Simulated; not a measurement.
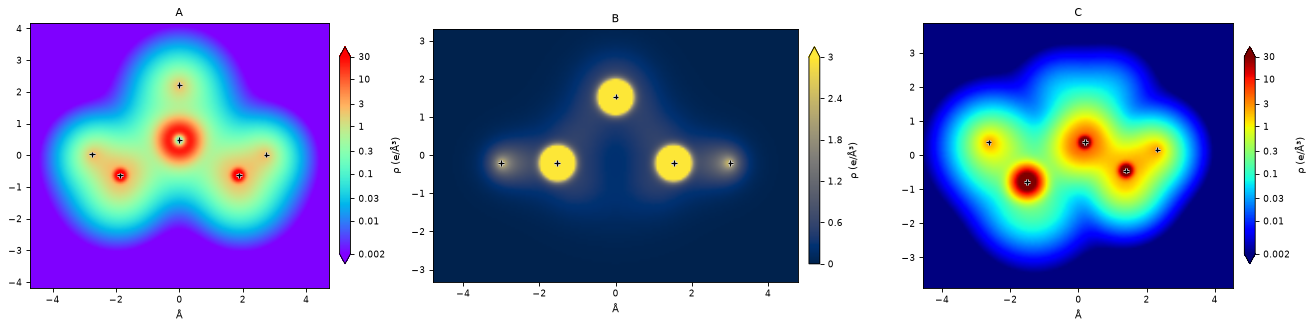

The total electron density of 3 systems, each on a plane through atoms (crosses mark nuclei in the plane).

Method: RKS PBE0-D4/def2-TZVP.

System 1: H2Si5, the plane of atoms Si5, Si1 and H6. Geometry: B3LYP-D4/def2-SVP.

```xyz
7

Si    0.5611   -0.1050   -1.4221
Si    0.6678   -1.5743    0.3797
Si   -1.6217    0.1300   -0.6494
Si   -0.5611    0.1050    1.4221
Si    0.9538    1.4442    0.2697
H     1.1036   -0.2066   -2.7978
H    -1.1036    0.2066    2.7978
```

System 2: C2H7In, the plane of atoms C6, In1 and H10. Geometry: r2SCAN-D4/def2-SVP; core potentials replace the inner electrons of In.

```yaml
atoms:
  - { symbol: In, position_ang: [-0.4241, -0.7266, -0.0036] }
  - { symbol: C, position_ang: [1.7511, -0.7121, 0.0005] }
  - { symbol: H, position_ang: [2.1176, -0.2512, 0.9326] }
  - { symbol: H, position_ang: [2.1278, -0.1001, -0.8352] }
  - { symbol: H, position_ang: [2.1748, -1.7238, -0.0811] }
  - { symbol: C, position_ang: [-1.4806, 1.1749, 0.0043] }
  - { symbol: H, position_ang: [-1.2876, 1.7087, -0.9409] }
  - { symbol: H, position_ang: [-1.1092, 1.8143, 0.8214] }
  - { symbol: H, position_ang: [-2.5671, 1.0468, 0.1180] }
  - { symbol: H, position_ang: [-1.3028, -2.2308, -0.0161] }
```

System 3: C2H10AlN, the plane of atoms N2, Al1 and H12. Geometry: r2SCAN-D4/def2-SVP.

| atom | x (Å) | y (Å) | z (Å) |
| --- | --- | --- | --- |
| Al | 0.1589 | 0.3066 | -1.7988 |
| N | 0.1706 | 0.3141 | 0.2648 |
| C | 0.9573 | -0.8084 | 0.8069 |
| C | -1.1995 | 0.3459 | 0.8082 |
| H | 0.6385 | 1.1889 | 0.5222 |
| H | 1.9786 | -0.7660 | 0.4043 |
| H | 0.4951 | -1.7514 | 0.4794 |
| H | 0.9896 | -0.7867 | 1.9099 |
| H | -1.1985 | 0.3962 | 1.9107 |
| H | -1.7347 | 1.2132 | 0.3972 |
| H | -1.7243 | -0.5669 | 0.4898 |
| H | 1.7417 | 0.3200 | -2.0841 |
| H | -0.6481 | 1.6718 | -2.0678 |
| H | -0.6253 | -1.0772 | -2.0425 |

Question: Which map belongs to which system?

Answer: Panel A is system 2, C2H7In: the plane holds In, C and H. C–In (2.18 Å): the density is about 0.64 e/Å³ at the midpoint. Panel B is system 1, H2Si5: the plane holds Si and H. Si–Si (2.33 Å): the density is about 0.52 e/Å³ at the midpoint. Panel C is system 3, C2H10AlN: the plane holds Al, N, C and H. C–N (1.47 Å): the density is about 1.8 e/Å³ at the midpoint.

Timing: 3 timed runs behind this (PBE0-D4/def2-TZVP single point; inputs of 7 to 14 atoms) took 1.4 to 2.6 s of wall time each, on 4 threads of Arm Neoverse V2. Launch command: `dft run in.yaml --threads 4 --pin off --events-out ev --progress --plain --max-ram 3916MiB`. The hosts were shared with other jobs. The program was a development build.
